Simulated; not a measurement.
C$_{2}$H$_{9}$GeN (SMILES CC[NH][GeH3])

Input

```
crystal:
  periodic: [false, false, false]
  atoms:
    - {symbol: C, position_ang: [-0.912774, 1.771474, -0.275972]}
    - {symbol: C, position_ang: [-0.259569, 0.593704, 0.419457]}
    - {symbol: N, position_ang: [0.248937, -0.369348, -0.542186]}
    - {symbol: Ge, position_ang: [0.831078, -1.998658, 0.079600]}
    - {symbol: H, position_ang: [-0.187391, 2.309182, -0.893956]}
    - {symbol: H, position_ang: [-1.318747, 2.479844, 0.450363]}
    - {symbol: H, position_ang: [-1.721961, 1.431552, -0.925393]}
    - {symbol: H, position_ang: [-1.003243, 0.084924, 1.043454]}
    - {symbol: H, position_ang: [0.516450, 0.964288, 1.109059]}
    - {symbol: H, position_ang: [0.902711, 0.063160, -1.181909]}
    - {symbol: H, position_ang: [1.380588, -2.774211, -1.126910]}
    - {symbol: H, position_ang: [-0.386637, -2.707552, 0.694736]}
    - {symbol: H, position_ang: [1.931058, -1.882958, 1.164554]}
basis:
  gaussian: {orbitals: def2-TZVPP}
hamiltonian: {xc: pbe0, dispersion: d4}
output: {orbitals: {seedname: orbitals}}
```

Launched as:

```sh
dft run in.yaml --threads 2 --pin off --events-out ev --progress --plain --max-ram 22528MiB --backend cpu
```

Geometry: PBE0-D4/def2-TZVP.

These are results of RKS PBE0-D4/def2-TZVPP, not measurements.

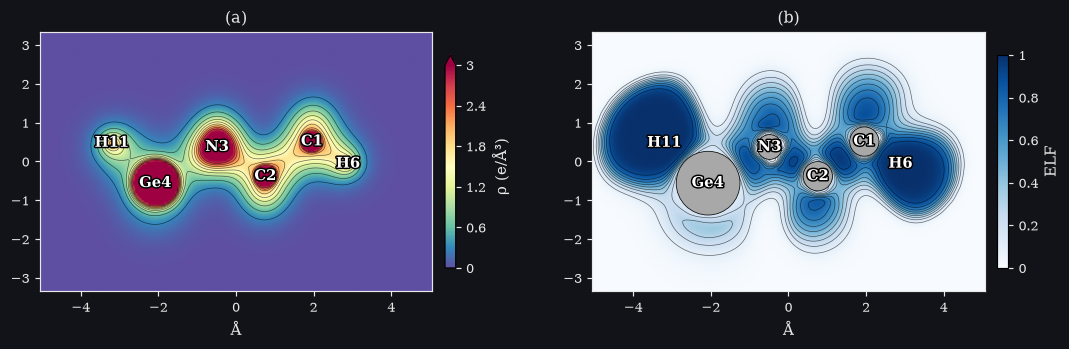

Figure 1. (a) total electron density; (b) electron localisation function on the plane of atoms N3, Ge4 and H11. Grey discs cover the atomic cores in the ELF map.

> What do the fields say about this system?

- Atoms in the plane: C, N, Ge and H.
- C–N (1.45 Å): the density is about 1.9 e/Å³ at the midpoint; the ELF peaks at about 0.90 between the atoms; localised, covalent bonding.
- C–C (1.52 Å): ρ at the midpoint is about 1.7 e/Å³; the ELF peaks at about 0.95 between the atoms: localised, covalent bonding.
- Ge–N (1.84 Å): ρ at the midpoint is about 0.98 e/Å³; the ELF peaks at about 0.90 in the valence shell of N, 0.6 Å from its nucleus, and is about 0.50 at the midpoint.
- C–H (1.09 Å): ρ at the midpoint is about 2 e/Å³; the ELF climbs to about 1 towards the hydrogen, as it does in any bond to H: an ordinary covalent bond to hydrogen.
- Ge–H (1.54 Å): ρ at the midpoint is about 1.1 e/Å³; the ELF climbs to about 1 towards the hydrogen.

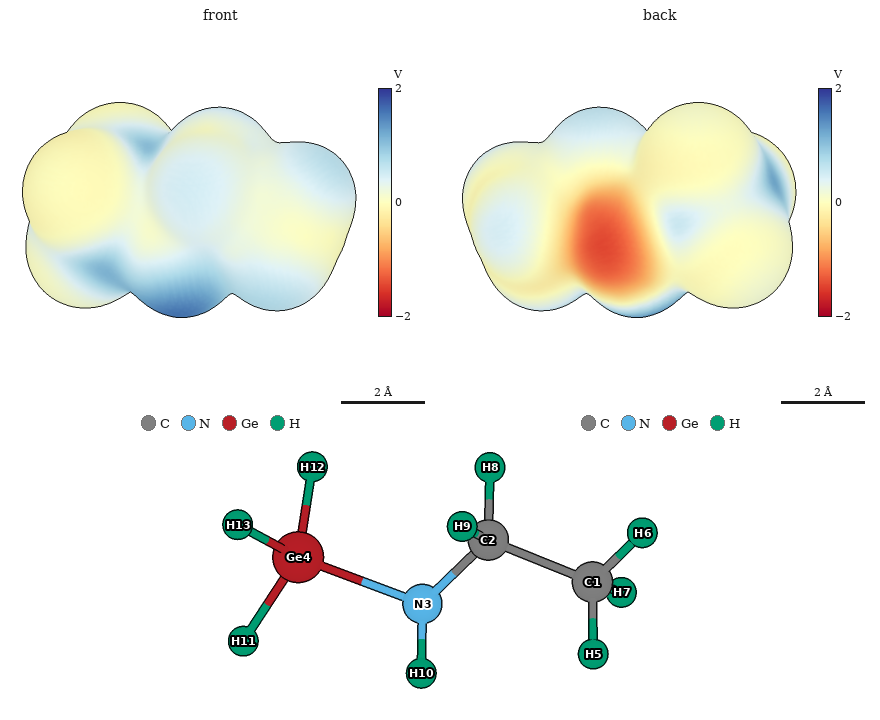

Figure 2. The electrostatic potential painted on the density surface at 0.002 e/bohr³, seen from the front and from behind; the colour scale runs from red (negative) to blue (positive). The bare structure is drawn below in the same view.

> Which sites attract a positive test charge, and which a negative one?

A positive charge is drawn to the negative regions and a negative charge to the positive ones. The most negative region (about −1.4 V) lies over N3, the most positive (about +1.5 V) over H10. N3 is a likely acceptor of a hydrogen bond.

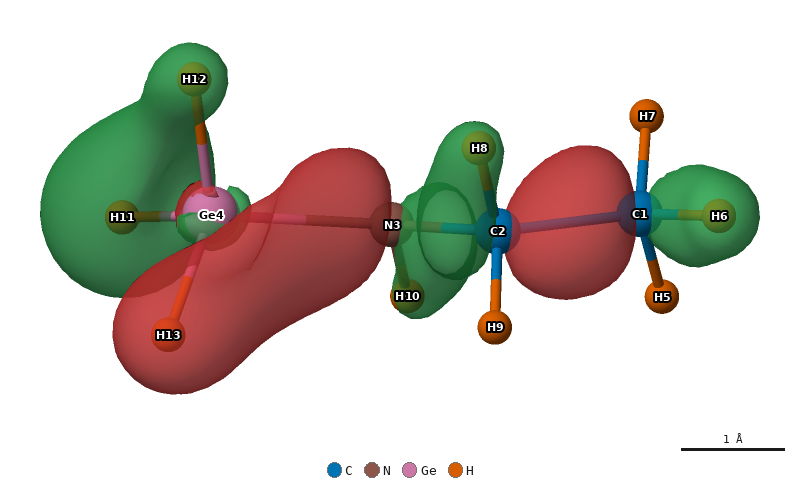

Figure 3. The HOMO−1 at ±0.15 Å⁻³ᐟ² (green and red are the two phases), seen from one side.

> Describe this orbital and give its energy.

It lies mainly on Ge4 (about 30 %), H11 (about 15 %), N3 (about 15 %), C1 (about 10 %), C2 (about 10 %) and H13 (about 10 %). Its energy is −9.23 eV.

The PBE0-D4/def2-TZVPP single point behind this (13 atoms in its input) took 4.8 s (wall time) on 2 threads of AMD EPYC 7R13. The host was shared with other jobs. The program was a development build.
